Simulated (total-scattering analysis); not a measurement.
# Liquid Al₂O₃: G(r) peak by peak

The sample is liquid Al₂O₃ at 4380 K, 70 atoms in a periodic box. The method: ab initio molecular dynamics, DFT, PBE, plane waves, PAW, Nose-Hoover chain, no spin, fixed volume, run in the unnamed code. The density is 2.85 g/cm³, the mean pressure 7.3 GPa. All curves are averages over 1.2 ps. Such a short run of a small cell gives bond lengths well, but not slow rearrangements or the number of rare bonds. It starts from the last frame of a classical run.

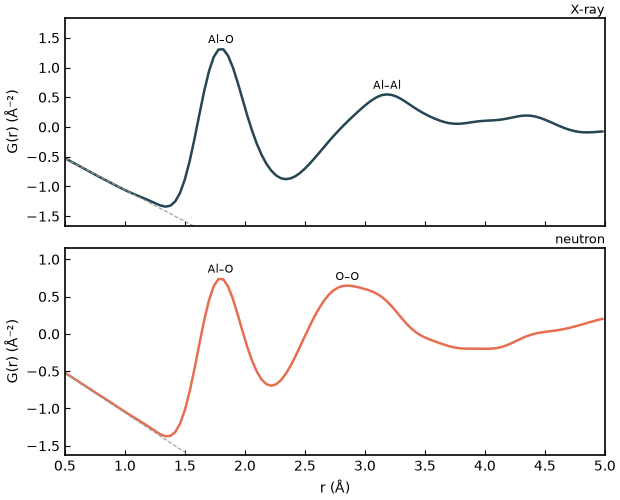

In the X-ray curve the peak at 1.80 Å comes mainly from Al–O pairs and that at 3.18 Å from Al–Al pairs. In the neutron curve the peak at 1.80 Å comes mainly from Al–O pairs and that at 2.85 Å from O–O pairs. X-rays bring out Al–Al (27 % of their weight at Q = 0, 8 % for neutrons), neutrons O–O (51 % against 23 %). The dashed line is −4πρ₀r, with 0.0842 atoms per Å³; G(r) runs along it at small r, where there are no pairs. The curves include the broadening of a measurement up to Q = 20 Å⁻¹ with a Lorch window.

Values given without a source come from calculations.

Measured cost: 85 min on 4 threads of Arm Neoverse V1, shared host (unnamed code, dynamics of 1083 steps, PBE, Al2O3, 70 atoms, k-mesh 1×1×1, cutoff 420 eV).
